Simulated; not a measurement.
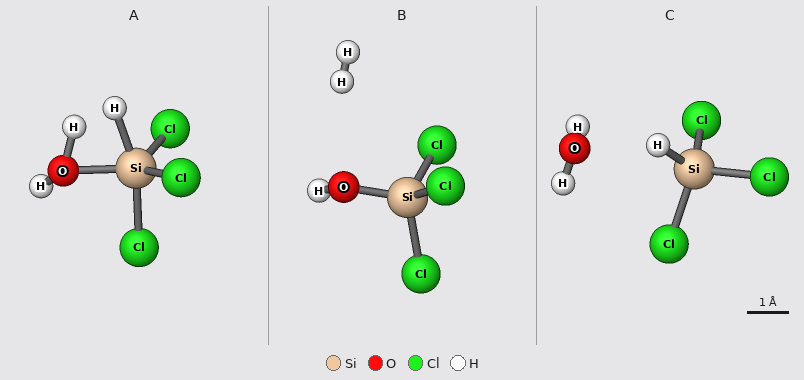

Three geometries of SiH₃OCl₃: a saddle point and the two minima that it joins, in shuffled order. A ball-and-stick model, seen at a tilt. Sticks join atoms that are closer than about 1.2 times the sum of their covalent radii (a little more with hydrogen).

Stationary points at PBE0-D4/def2-TZVP, single-point energies with CCSD(T)/CBS, PBE0-D4, BHLYP-D4, r2SCAN0-D4 (def2-TZVPP where no basis is named). The energies are electronic, without zero-point or thermal terms, and both ends are the minima reached downhill from the saddle, with any fragments still in contact. CCSD(T)/CBS stands for a frozen-core estimate: MP2 correlation extrapolated from def2-TZVPP and def2-QZVPP, CCSD(T) minus MP2 from the smaller set.

Which frame is the transition state, what reaction does it lead through, and what barrier is to be expected?

Answer. Frame A is the saddle point. Counted by bonded pieces, B holds H₂ + SiHCl₃O and C holds H₂O + SiHCl₃. From B over the saddle to C, bonds form: H–Si (4.11 → 1.67 → 1.46 Å), H–O (2.80 → 1.14 → 0.96 Å). Bonds break: O–Si (1.62 → 1.80 → 3.09 Å), H–H (0.75 → 1.13 → 3.26 Å). The saddle has one imaginary mode, 1338i cm⁻¹. With CCSD(T)/CBS the barrier is 2.50 eV from B and 1.74 eV from C, and C lies 0.76 eV above B.

```
      level  barrier from B (eV)  barrier from C (eV)  C less B (eV)
CCSD(T)/CBS                 2.50                 1.74           0.76
    PBE0-D4                 2.26                 1.56           0.71
   BHLYP-D4                 2.65                 1.89           0.77
 r2SCAN0-D4                 2.39                 1.60           0.79
```

Against CCSD(T)/CBS, r2SCAN0-D4 comes closest on the barrier from B (−0.11 eV) and PBE0-D4 misses most (−0.23 eV).

Limits of the set-up: the start holds two separate molecules, 2.8 Å apart at their closest, whose relative position is a soft coordinate.

Wall time of the runs with 8 atoms in the input, where recorded: BHLYP-D4/def2-TZVPP (3 runs), 1.6 to 1.9 s each; PBE0-D4/def2-TZVPP (3 runs), 2.1 to 2.2 s each; r2SCAN0-D4/def2-TZVPP (3 runs), 3 to 3.4 s each; PBE0-D4/def2-TZVP vibrational analysis (3 runs), 65 to 73 s each. They ran on 8 threads of Arm Neoverse V1. Launch command: `dft run in.yaml --threads 8 --pin off --events-out ev --progress --plain --max-ram 19148MiB`. This isn't a like-for-like benchmark. The hosts were shared, and the program was a development build.
